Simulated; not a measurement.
**AlGaN2: one candidate structure**

Where does AlGaN2 go from the start given, random cell with space group Pm (No. 6)?

Computed with an electronic-structure code (DFT PBE, scalar-relativistic, plane waves, PAW, unless a step's input says otherwise).

1 further run of the same task is left out (set aside as unsound or not needed).

### Step 1. The system as given

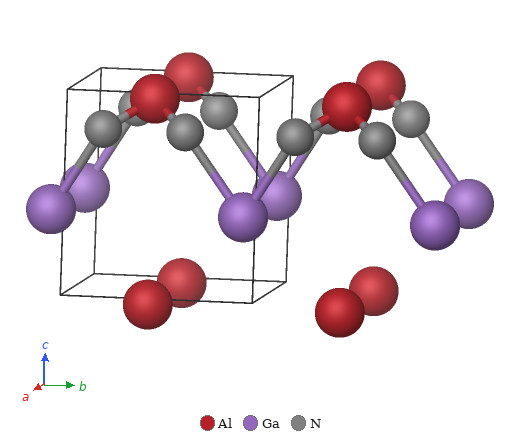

The starting structure, seen slightly off an axis (aluminium red, gallium purple, nitrogen grey). 2×2×1 cells are drawn. Atoms on the faces are drawn again on the opposite ones.

Coordinates:

```
Al Ga N
1.0
     2.88977    0.00000    0.00000
     0.00000    4.24785    0.00000
    -0.61409    0.00000    4.37097
Al Ga N
1 1 2
Direct
  0.25000 0.50000 0.00000
  0.36808 0.00000 0.45603
  0.54167 0.28655 0.87500
  0.54167 0.71345 0.87500
```

This is candidate A: random cell with space group Pm (No. 6).

### Step 2. A loose first relaxation (candidate A)

File input.yaml:

```yaml
crystal:
  lattice:
    - [2.8897712359, 0.0, 0.0]
    - [0.0, 4.2478490906, 0.0]
    - [-0.6140850692, 0.0, 4.3709655878]
  atoms:
    - { symbol: Al, position: [0.25, 0.5, 0.0] }
    - { symbol: Ga, position: [0.368080007, 0.0, 0.456026669] }
    - { symbol: "N", position: [0.5416666667, 0.2865524224, 0.875] }
    - { symbol: "N", position: [0.5416666667, 0.7134475776, 0.875] }
basis:
  ecutwfc: 420
kpoints:
  mp_grid: { grid: [6, 4, 4] }
hamiltonian:
  xc: pbe
scf:
  occupations: { method: gaussian, width: 0.1 }
  lower_state_search: "off"
output:
  forces: true
  stress: true
  eigenvalues: true
relax:
  adjacent_minimum: "off"
  f_tol: 0.04
  max_steps: 70
  cell: { stress_tol: 0.4 }
```

The run is started by

```bash
dft run input.yaml --threads 1 --pin off --max-ram 2560MiB --backend cpu --events-out ev --progress --plain --runs-dir out
```

Output:

```text
Warning: RAYON_NUM_THREADS=1 ignored (pool sized by the plan → 1); use --threads N
Engine: dft, x86_64-unknown-linux-gnu
Pseudopotentials: kind: paw
Pseudopotential: Al, paw, valence charge 3, recommended cutoff 420 eV (normal), Al.paw
Pseudopotential: Ga, paw, valence charge 13, recommended cutoff 420 eV (normal), Ga.paw
Pseudopotential: N, paw, valence charge 5, recommended cutoff 420 eV (normal), N.paw
Functional definition: PBE
  parameter kappa = 0.804
  parameter beta = 0.06672455060314922
  exchange = pbe_x(kappa = kappa, mu = beta*pi^2/3)
  correlation = pbe_c(beta = beta)
Crystal: 4 atoms, lattice volume = 53.655 Å³
Basis set: ecut = 420 eV, 1041 PW (Γ), exchange–correlation on 40×60×60 points (8 copies of the dense FFT grid, shifted against one another)
Bands: 17, of which v1, the nominal top of the filled ones, is band 13 counted from 1 (12 counted from 0)
Symmetry: 2 space group operations
Space group: Pm (ITA 6), of the structure as read, at distance tolerance 3.8e-5 Å
k-points: 42 of 96 (time reversal used)
Non-local potential: Al, projectors of the file, l = 0: 2, l = 1: 2, l = 2: 1
Non-local potential: Ga, projectors of the file, l = 0: 2, l = 1: 2, l = 2: 3, l = 3: 1
Non-local potential: N, projectors of the file, l = 0: 2, l = 1: 2, l = 2: 1
PAW form: soft (Blöchl's): semilocal exchange-correlation on the pseudo side does not see the compensation charge
PAW one-centre angular grid: Al, 110 points (default); XC on 64 Gauss nodes
PAW one-centre angular grid: Ga, 590 points (default); XC on 64 Gauss nodes
PAW one-centre angular grid: N, 110 points (default); XC on 64 Gauss nodes
Initial density: superposition of atomic densities (neutral atoms: chi_scale 0, normalization atom), corrected by the library's trained network
Initial wavefunctions: pseudopotential atomic-orbital guess
Functional: x = pbe(κ = 0.804, μ = 0.2195149727645171), c = pbe(β = 0.06672455060314922)
SCF iter   1: F=—  HF=-5078.644869 eV  |F-HF|=—  |Δ(HF+E_count)|=         —  Δρ=1.10e-2  dr2=4.80e-2  ethr=1.77e-3  ⟨swp⟩=5.6  Hψ=3923  notcnv=0
preconditioner: auto → Kerker (q_TF=auto, 2.418 Å⁻¹)  [metal: Δε(μ)=0.094 eV  Ē_g=12.979 eV  σ=0.100 eV  W_gap=0.45  n_scr=10 (ndim 8)  ℏωp=25.8 eV  f_vac=0.006  D(μ)=1.05/eV (n_scr^D=4)]
SCF iter   2: F=—  HF=-5078.640548 eV  |F-HF|=—  |Δ(HF+E_count)|=   4.32e-3  Δρ=5.98e-3  dr2=1.61e-2  ethr=1.85e-4  ⟨swp⟩=1.0  Hψ=1050  notcnv=0
SCF iter   3: F=—  HF=-5078.638586 eV  |F-HF|=—  |Δ(HF+E_count)|=   1.96e-3  Δρ=9.66e-4  dr2=6.34e-4  ethr=6.20e-5  ⟨swp⟩=2.3  Hψ=1265  notcnv=0
SCF iter   4: F=—  HF=-5078.638622 eV  |F-HF|=—  |Δ(HF+E_count)|=   3.51e-5  Δρ=3.80e-4  dr2=5.84e-5  ethr=2.44e-6  ⟨swp⟩=2.0  Hψ=1198  notcnv=0
SCF iter   5: F=—  HF=-5078.638591 eV  |F-HF|=—  |Δ(HF+E_count)|=   3.09e-5  Δρ=1.83e-4  dr2=1.56e-5  ethr=2.24e-7  ⟨swp⟩=2.0  Hψ=1200  notcnv=0
SCF iter   6: F=—  HF=-5078.638608 eV  |F-HF|=—  |Δ(HF+E_count)|=   1.72e-5  Δρ=6.78e-5  dr2=3.24e-6  ethr=6.01e-8  ⟨swp⟩=2.3  Hψ=1172  notcnv=0
SCF iter   7: F=—  HF=-5078.638609 eV  |F-HF|=—  |Δ(HF+E_count)|=   1.48e-6  Δρ=1.74e-5  dr2=2.96e-7  ethr=1.24e-8  ⟨swp⟩=2.1  Hψ=975  notcnv=0
SCF iter   8: F=-5078.638610 eV  HF=-5078.638610 eV  |F-HF|=3.01e-9  |Δ(HF+E_count)|=   1.28e-7  Δρ=4.69e-6  dr2=2.54e-8  ethr=3.85e-10  ⟨swp⟩=5.7  Hψ=3212  notcnv=0
SCF 1 converged in 8 iterations: F = -5078.638610 eV  dr2 = 2.54e-8
relax step   1: F+E_penalty+E_count = -5078.63860955 eV  Δ(F+E_penalty+E_count) = +0.000e0 eV  max|allowed force component| = 3.285e1 eV/Å  Δτ_max = 0.0000 Å  P = +58.669 GPa  Ω = 53.655 Å³  (8 SCF iters, dr2 threshold 1.00e-7 eV, accepted)
[... from here on, the SCF cycles and remarks between the steps are left out ...]
relax step   2: F+E_penalty+E_count = -5083.83554690 eV  Δ(F+E_penalty+E_count) = -5.197e0 eV  max|allowed force component| = 1.683e1 eV/Å  Δτ_max = 0.1909 Å  P = +21.961 GPa  Ω = 57.873 Å³  energy of the carried Pulay correction = -8.588e-3 eV  (8 SCF iters, dr2 threshold 4.00e-7 eV, accepted)
relax step   3: F+E_penalty+E_count = -5086.40045526 eV  Δ(F+E_penalty+E_count) = -2.565e0 eV  max|allowed force component| = 6.274e0 eV/Å  Δτ_max = 0.1947 Å  P = +5.508 GPa  Ω = 58.892 Å³  energy of the carried Pulay correction = -1.057e-2 eV  (7 SCF iters, dr2 threshold 4.00e-7 eV, accepted)
relax step   4: F+E_penalty+E_count = -5087.01028059 eV  Δ(F+E_penalty+E_count) = -6.098e-1 eV  max|allowed force component| = 9.494e-1 eV/Å  Δτ_max = 0.1852 Å  P = +1.336 GPa  Ω = 58.372 Å³  energy of the carried Pulay correction = -9.563e-3 eV  (7 SCF iters, dr2 threshold 4.00e-7 eV, accepted)
relax step   5: F+E_penalty+E_count = -5087.06490881 eV  Δ(F+E_penalty+E_count) = -5.463e-2 eV  max|allowed force component| = 7.782e-1 eV/Å  Δτ_max = 0.0510 Å  P = +0.810 GPa  Ω = 57.253 Å³  energy of the carried Pulay correction = -7.367e-3 eV  (6 SCF iters, dr2 threshold 4.00e-7 eV, accepted)
relax step   6: F+E_penalty+E_count = -5087.19270913 eV  Δ(F+E_penalty+E_count) = -1.278e-1 eV  max|allowed force component| = 5.206e-1 eV/Å  Δτ_max = 0.1350 Å  P = -0.082 GPa  Ω = 54.208 Å³  energy of the carried Pulay correction = -1.164e-3 eV  (8 SCF iters, dr2 threshold 4.00e-7 eV, accepted)
relax step   7: F+E_penalty+E_count = -5087.32367391 eV  Δ(F+E_penalty+E_count) = -1.310e-1 eV  max|allowed force component| = 5.303e-1 eV/Å  Δτ_max = 0.1414 Å  P = +0.760 GPa  Ω = 51.025 Å³  energy of the carried Pulay correction = +5.705e-3 eV  (7 SCF iters, dr2 threshold 4.00e-7 eV, accepted)
relax step   8: F+E_penalty+E_count = -5087.52375125 eV  Δ(F+E_penalty+E_count) = -2.001e-1 eV  max|allowed force component| = 6.754e-1 eV/Å  Δτ_max = 0.1414 Å  P = +2.980 GPa  Ω = 48.545 Å³  energy of the carried Pulay correction = +1.136e-2 eV  (8 SCF iters, dr2 threshold 4.00e-7 eV, accepted)
relax step   9: F+E_penalty+E_count = -5087.81211247 eV  Δ(F+E_penalty+E_count) = -2.884e-1 eV  max|allowed force component| = 1.466e0 eV/Å  Δτ_max = 0.0751 Å  P = +8.013 GPa  Ω = 46.584 Å³  energy of the carried Pulay correction = +1.602e-2 eV  (7 SCF iters, dr2 threshold 4.00e-7 eV, accepted)
relax step  10: F+E_penalty+E_count = -5088.30074356 eV  Δ(F+E_penalty+E_count) = -4.886e-1 eV  max|allowed force component| = 9.582e-1 eV/Å  Δτ_max = 0.0391 Å  P = +4.387 GPa  Ω = 46.758 Å³  energy of the carried Pulay correction = +1.560e-2 eV  (8 SCF iters, dr2 threshold 4.00e-7 eV, accepted)
relax step  11: F+E_penalty+E_count = -5088.49022349 eV  Δ(F+E_penalty+E_count) = -1.895e-1 eV  max|allowed force component| = 8.019e-1 eV/Å  Δτ_max = 0.0443 Å  P = +2.549 GPa  Ω = 46.167 Å³  energy of the carried Pulay correction = +1.704e-2 eV  (7 SCF iters, dr2 threshold 4.00e-7 eV, accepted)
relax step  12: F+E_penalty+E_count = -5088.24815482 eV  Δ(F+E_penalty+E_count) = +2.421e-1 eV  max|allowed force component| = 1.665e0 eV/Å  Δτ_max = 0.1408 Å  P = -5.281 GPa  Ω = 49.869 Å³  energy of the carried Pulay correction = +8.305e-3 eV  (9 SCF iters, dr2 threshold 4.00e-7 eV, rejected (line search))
relax step  13: F+E_penalty+E_count = -5088.55624820 eV  Δ(F+E_penalty+E_count) = -6.602e-2 eV  max|allowed force component| = 3.010e-1 eV/Å  Δτ_max = 0.0625 Å  P = +1.936 GPa  Ω = 46.041 Å³  energy of the carried Pulay correction = +1.734e-2 eV  (8 SCF iters, accepted)
relax step  14: F+E_penalty+E_count = -5088.59034585 eV  Δ(F+E_penalty+E_count) = -3.410e-2 eV  max|allowed force component| = 6.550e-2 eV/Å  Δτ_max = 0.0316 Å  P = -0.344 GPa  Ω = 46.243 Å³  energy of the carried Pulay correction = +1.685e-2 eV  (7 SCF iters, dr2 threshold 4.00e-7 eV, accepted)
relax step  15: F+E_penalty+E_count = -5088.64547170 eV  Δ(F+E_penalty+E_count) = -5.513e-2 eV  max|allowed force component| = 1.262e-1 eV/Å  Δτ_max = 0.0168 Å  P = -0.088 GPa  Ω = 45.363 Å³  energy of the carried Pulay correction = +1.902e-2 eV  (8 SCF iters, dr2 threshold 4.00e-7 eV, accepted)
relax step  16: F+E_penalty+E_count = -5088.70927920 eV  Δ(F+E_penalty+E_count) = -6.381e-2 eV  max|allowed force component| = 1.206e-1 eV/Å  Δτ_max = 0.0053 Å  P = -0.004 GPa  Ω = 44.233 Å³  energy of the carried Pulay correction = +2.186e-2 eV  (8 SCF iters, dr2 threshold 4.00e-7 eV, accepted)
relax step  17: F+E_penalty+E_count = -5088.64896340 eV  Δ(F+E_penalty+E_count) = +6.032e-2 eV  max|allowed force component| = 3.690e-1 eV/Å  Δτ_max = 0.0371 Å  P = +0.139 GPa  Ω = 42.373 Å³  energy of the carried Pulay correction = +2.669e-2 eV  (6 SCF iters, dr2 threshold 4.00e-7 eV, rejected (line search))
relax step  18: F+E_penalty+E_count = -5088.71640441 eV  Δ(F+E_penalty+E_count) = -7.125e-3 eV  max|allowed force component| = 2.693e-2 eV/Å  Δτ_max = 0.0116 Å  P = -0.156 GPa  Ω = 43.900 Å³  energy of the carried Pulay correction = +2.271e-2 eV  (8 SCF iters, accepted)
relax step  19: F+E_penalty+E_count = -5088.71779903 eV  Δ(F+E_penalty+E_count) = -1.395e-3 eV  max|allowed force component| = 1.899e-2 eV/Å  Δτ_max = 0.0021 Å  P = +0.040 GPa  Ω = 43.713 Å³  energy of the carried Pulay correction = +2.319e-2 eV  (6 SCF iters, dr2 threshold 4.00e-7 eV, accepted)
relax step  20: F+E_penalty+E_count = -5088.71800678 eV  Δ(F+E_penalty+E_count) = -2.077e-4 eV  max|allowed force component| = 5.009e-3 eV/Å  Δτ_max = 0.0010 Å  P = +0.077 GPa  Ω = 43.667 Å³  energy of the carried Pulay correction = +2.331e-2 eV  (6 SCF iters, dr2 threshold 4.00e-7 eV, accepted)
relax step  21: F+E_penalty+E_count = -5088.88815372 eV  Δ(F+E_penalty+E_count) = -1.701e-1 eV  max|allowed force component| = 7.357e-3 eV/Å  Δτ_max = 0.0000 Å  P = +3.887 GPa  Ω = 43.667 Å³  stress off target by 8.13e0 GPa  SCF on the basis re-selected at this cell (its energy is not comparable with the rows above)  (7 SCF iters)
relax step  22: F+E_penalty+E_count = -5088.90603737 eV  Δ(F+E_penalty+E_count) = -1.788e-2 eV  max|allowed force component| = 8.317e-3 eV/Å  Δτ_max = 0.0028 Å  P = +0.712 GPa  Ω = 43.892 Å³  energy of the carried Pulay correction = -8.945e-4 eV  (6 SCF iters, dr2 threshold 4.00e-7 eV, accepted)
relax step  23: F+E_penalty+E_count = -5088.90592902 eV  Δ(F+E_penalty+E_count) = +1.083e-4 eV  max|allowed force component| = 1.460e-3 eV/Å  Δτ_max = 0.0010 Å  P = -0.004 GPa  Ω = 44.151 Å³  energy of the carried Pulay correction = -1.654e-3 eV  (6 SCF iters, dr2 threshold 4.00e-7 eV, accepted)
relax step  24: F+E_penalty+E_count = -5088.90809056 eV  Δ(F+E_penalty+E_count) = -2.162e-3 eV  max|allowed force component| = 1.462e-3 eV/Å  Δτ_max = 0.0000 Å  P = +0.061 GPa  Ω = 44.151 Å³  stress off target by 9.97e-2 GPa  SCF on the basis re-selected at this cell (its energy is not comparable with the rows above)  (6 SCF iters)
basis re-selected at this cell: Δ(F+E_penalty+E_count) = -2.162e-3 eV, ΔP = +0.065 GPa vs the last step (what re-selecting the basis moved, of the pressure what is left beyond the Pulay correction that the steps carried, after the strain that the cell walked since its last selection, with what the two solves' SCF thresholds leave and, on support functions, any second-order correction that the steps lacked; it is no measure of the basis error at this ecutwfc). This SCF's stress stands 9.97e-2 GPa from its target on what of the cell is left free (relax.cell.stress_tol is 4.00e-1 GPa) and its largest allowed force component is 1.46e-3 eV/Å (relax.f_tol is 4.00e-2 eV/Å): within both
SCF converged after 6 iterations
Free energy (F): -5088.908091 eV
Harris-Foulkes:  -5088.908091 eV  (|F-HF|=7.28e-12)
Internal energy: -5088.905009 eV  (E = F + TS)
E sigma→0 (E₀):  -5088.906550 eV
Entropy (-TS):   -0.003082 eV (-0.770 meV/atom)
Fermi energy:    9.829512 eV
--- Per-component energies (eV) ---
  E_band       = 4.966720
  E_kinetic    = 402.228307
  E_local      = -2528.413229  (includes V_loc(G=0)·N_el)
  E_nonlocal   = 530.035299
  E_hartree    = 1150.836543
  E_xc         = -229.016850
  E_vxc        = -240.010051  (∫ρ·V_xc dr)
  E_paw        = -2714.966458  (= ΣΔE_a)
  E_vpaw       = -460.546634  (= ΣTr[D̂ρ^β])
  E_aug_tail   = 0.000038  (compensation charges beyond the density's cutoff)
  E_ewald      = -1699.608659
  E_smearing   = -0.003082  (= −TS)
  E_closure    = -0.000000  (closes the sum)
  Σ components = -5088.908091   (vs F -5088.908091, Δ=0.00e0)
--- Forces (eV/Å), atoms counted from 1 ---
  atom   1  Al    -0.00012479     0.00000000    -0.00056176
  atom   2  Ga     0.00099336    -0.00000000    -0.00146232
  atom   3  N     -0.00043430     0.00014557     0.00101206
  atom   4  N     -0.00043430    -0.00014557     0.00101206
  max |Σ_I F_I| component: 4.43e-8 eV/Å
--- Stress (GPa, compression-positive) ---
        0.027656       0.000000       0.015515
        0.000000       0.058967      -0.000000
        0.015509      -0.000000       0.096333
  P = ⅓ Tr σ = 0.0610 GPa (0.610 kbar)
--- Band table (eV; the first three rows and the last of 42) ---
  k-point 0: bands = ["-6.9898", "-5.0832", "-4.9392", "-4.9387", "-4.8706", "-4.8422", "-4.4056", "1.2089", "7.8266", "8.1925", "8.7885", "9.1410", "9.6167", "9.7408", "14.6431", "15.5530", "19.1887"]
  k-point 1: bands = ["-6.3074", "-5.5288", "-5.1071", "-4.9281", "-4.9255", "-4.7624", "-3.1649", "1.8748", "4.1957", "6.8590", "7.9769", "8.9371", "9.4036", "11.6426", "12.8725", "16.0032", "17.8622"]
  k-point 2: bands = ["-5.8080", "-5.2341", "-5.2266", "-4.9729", "-4.9282", "-4.6550", "-2.1036", "1.5151", "3.3484", "4.7875", "7.7417", "8.7776", "9.0197", "9.8498", "13.6418", "15.9143", "18.6220"]
  k-point 41: bands = ["-5.8291", "-5.1489", "-5.0030", "-4.9665", "-4.6496", "-3.7224", "-2.7605", "3.0367", "3.3187", "6.4588", "6.7705", "7.0046", "7.0333", "10.9616", "11.7038", "14.0110", "15.0131"]
--- Relaxed structure (22 steps of the walk, 20 accepted, 2 SCFs on fresh bases) ---
  F+E_penalty+E_count = -5088.90809056 eV   max|allowed force component| = 1.462e-3 eV/Å   (the final SCF, on the basis selected at the relaxed cell)
  cell:  # Å, volume = 44.1506 Å³
    - [2.863006254655951, -1.4691280418338265e-16, 0.6616364501762363]
    - [-2.1595599468049843e-16, 5.306267496857964, 2.6617598801195e-16]
    - [0.3923704227026512, 3.051100470363841e-16, 2.996872093659945]
  atoms:
    - { symbol: Al, position: [0.05037319895092101, 0.5000000000000001, -0.07344672878759057] }
    - { symbol: Ga, position: [0.5502224254873015, 6.299694250576462e-18, 0.42656939067151234] }
    - { symbol: N, position: [0.5504088579808886, 0.25651072006058934, 0.9264520035580391] }
    - { symbol: N, position: [0.5504088579808886, 0.743489279939411, 0.9264520035580394] }
```

Run time: 38 s. Hardware: 1 thread of AMD EPYC 9R45 (Zen 5), shared host; peak memory 0.43 GiB.

Relaxation path:

| step | E - E(step 1) (eV/cell) | largest force component (eV/Å) | pressure (GPa) | volume (Å³) |
| --- | --- | --- | --- | --- |
| 1 | 0.0000 | 32.8478 | 58.67 | 53.65 |
| 2 | -5.1969 | 16.8294 | 21.96 | 57.87 |
| 3 | -7.7618 | 6.2736 | 5.51 | 58.89 |
| 4 | -8.3717 | 0.9494 | 1.34 | 58.37 |
| 5 | -8.4263 | 0.7782 | 0.81 | 57.25 |
| 6 | -8.5541 | 0.5206 | -0.08 | 54.21 |
| 7 | -8.6851 | 0.5303 | 0.76 | 51.03 |
| 8 | -8.8851 | 0.6754 | 2.98 | 48.54 |
| 9 | -9.1735 | 1.4657 | 8.01 | 46.58 |
| 10 | -9.6621 | 0.9582 | 4.39 | 46.76 |
| 11 | -9.8516 | 0.8019 | 2.55 | 46.17 |
| 12 | -9.6095 | 1.6646 | -5.28 | 49.87 |
| 13 | -9.9176 | 0.3010 | 1.94 | 46.04 |
| 14 | -9.9517 | 0.0655 | -0.34 | 46.24 |
| 15 | -10.0069 | 0.1262 | -0.09 | 45.36 |
| 16 | -10.0707 | 0.1206 | 0.00 | 44.23 |
| 17 | -10.0104 | 0.3690 | 0.14 | 42.37 |
| 18 | -10.0778 | 0.0269 | -0.16 | 43.90 |
| 19 | -10.0792 | 0.0190 | 0.04 | 43.71 |
| 20 | -10.0794 | 0.0050 | 0.08 | 43.67 |
| 21 | -10.2495 | 0.0074 | 3.89 | 43.67 |
| 22 | -10.2674 | 0.0083 | 0.71 | 43.89 |
| 23 | -10.2673 | 0.0015 | 0.00 | 44.15 |
| 24 | -10.2695 | 0.0015 | 0.06 | 44.15 |

Step 1 is the start. Steps 21, 24 each repeat the geometry before them on a plane-wave basis chosen anew, so the energy can jump there without any move. Steps 12, 17 were tried and not accepted.

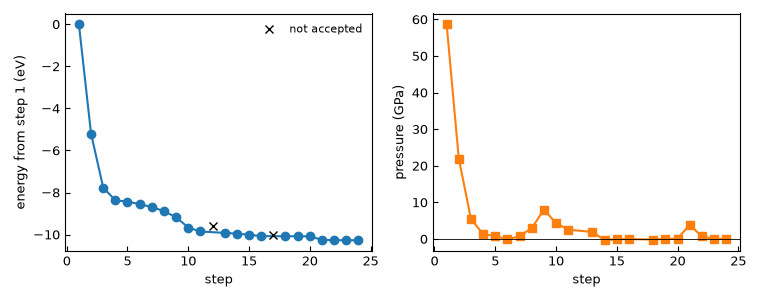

Energy and pressure along the relaxation.

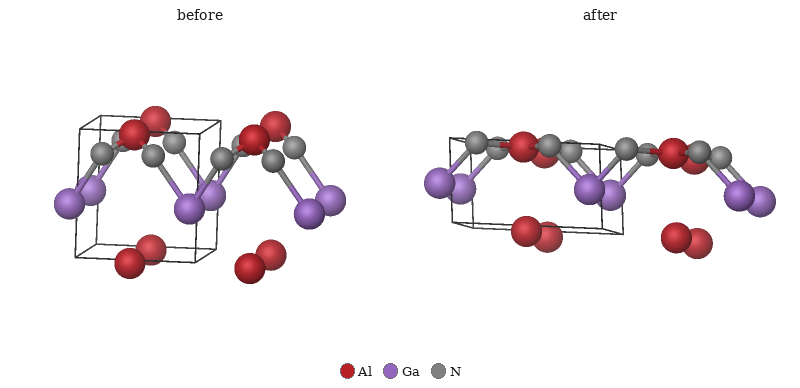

Before and after, at one scale.

|  | before | after | change |
| --- | --- | --- | --- |
| a (Å) | 2.890 | 2.938 | +1.7 % |
| b (Å) | 4.248 | 5.306 | +24.9 % |
| c (Å) | 4.414 | 3.022 | -31.5 % |
| β (°) | 98.00 | 69.53 | -29.1 % |
| volume (Å³/atom) | 13.41 | 11.04 | -17.7 % |
| shortest distance (Å) | 1.402 | 1.957 | +39.5 % |
| space group (0.01 Å) | Pm | P2/m | changed |

### Step 3. Coarse relaxation (candidate A)

File input.yaml:

```yaml
crystal:
  lattice:
    - [2.9384634771, 0.0, 0.0]
    - [0.0, 5.3062674969, 0.0]
    - [-1.0570826598, 0.0, 2.8315672595]
  atoms:
    - { symbol: Al, position: [0.0, 0.5, 0.0] }
    - { symbol: Ga, position: [0.5, 0.0, 0.5] }
    - { symbol: "N", position: [0.5, 0.7434892799, 0.0] }
    - { symbol: "N", position: [0.5, 0.2565107201, 0.0] }
basis:
  ecutwfc: 420
kpoints:
  mp_grid: { grid: [6, 4, 6] }
hamiltonian:
  xc: pbe
scf:
  occupations: { method: gaussian, width: 0.1 }
  lower_state_search: "off"
output:
  forces: true
  stress: true
  eigenvalues: true
relax:
  adjacent_minimum: "off"
  f_tol: 0.04
  max_steps: 70
  cell: { stress_tol: 0.4 }
```

The run is started by

```bash
dft run input.yaml --threads 1 --pin off --max-ram 2560MiB --backend cpu --events-out ev --progress --plain --runs-dir out
```

Output, cut to the lines that bear on the results:

```text
Warning: RAYON_NUM_THREADS=1 ignored (pool sized by the plan → 1); use --threads N
[...]
[... 5 set-up lines as earlier in the session ...]
[...]
Crystal: 4 atoms, lattice volume = 44.151 Å³
Basis set: ecut = 420 eV, 859 PW (Γ), exchange–correlation on 40×72×48 points (8 copies of the dense FFT grid, shifted against one another)
Bands: 17, of which v1, the nominal top of the filled ones, is band 13 counted from 1 (12 counted from 0)
Symmetry: 4 space group operations
Space group: P2/m (ITA 10), of the structure as read, at distance tolerance 3.5e-5 Å
k-points: 60 of 144
[...]
--- Stress (GPa, compression-positive) ---
        0.064433       0.000000       0.013245
        0.000000       0.389946       0.000000
        0.013242       0.000000      -0.392283
  P = ⅓ Tr σ = 0.0207 GPa (0.207 kbar)
--- Band table (eV; the first three rows and the last of 60) ---
  k-point 0: bands = ["-6.9829", "-5.0869", "-4.9409", "-4.9399", "-4.8688", "-4.8403", "-4.3977", "1.2163", "7.8305", "8.2010", "8.8030", "9.1497", "9.6210", "9.7432", "14.6502", "15.5530", "19.1851"]
[...]
--- Relaxed structure (1 steps of the walk, 1 accepted, 1 SCFs on fresh bases) ---
  F+E_penalty+E_count = -5088.93402021 eV   max|allowed force component| = 3.597e-2 eV/Å   (the final SCF, on the basis selected at the relaxed cell)
  cell:  # Å, volume = 44.1506 Å³
    - [2.9384634771, 0.0, 0.0]
    - [0.0, 5.3062674969, 0.0]
    - [-1.0570826598, 0.0, 2.8315672595]
  atoms:
    - { symbol: Al, position: [0.0, 0.5, 0.0] }
    - { symbol: Ga, position: [0.5, 0.0, 0.49999999999999994] }
    - { symbol: N, position: [0.5, 0.7434892799, 0.0] }
    - { symbol: N, position: [0.5, 0.2565107201, 0.0] }
```

Wall time 2.1 s (1 thread of AMD EPYC 9R45 (Zen 5), shared host); peak memory 0.41 GiB.

Step by step:

| step | energy from step 1 (eV/cell) | largest force component (eV/Å) | pressure (GPa) | volume (Å³) |
| --- | --- | --- | --- | --- |
| 1 | 0.0000 | 0.0359 | 0.02 | 44.15 |
| 2 | 0.0000 | 0.0360 | 0.02 | 44.15 |

Step 1 is the start. Step 2 repeats the geometry before it on a plane-wave basis chosen anew for that cell, so its energy need not be comparable with the rows above.

|  | before | after | change |
| --- | --- | --- | --- |
| a (Å) | 2.938 | 2.938 | 0.0 % |
| b (Å) | 5.306 | 5.306 | 0.0 % |
| c (Å) | 3.022 | 3.022 | 0.0 % |
| volume (Å³/atom) | 11.04 | 11.04 | 0.0 % |
| shortest distance (Å) | 1.957 | 1.957 | 0.0 % |
| space group (0.01 Å) | P2/m | P2/m | same |

Forces and stress were held to the start's 4 operations: a distortion of lower symmetry was not tested.

[end of part 1 of 2]
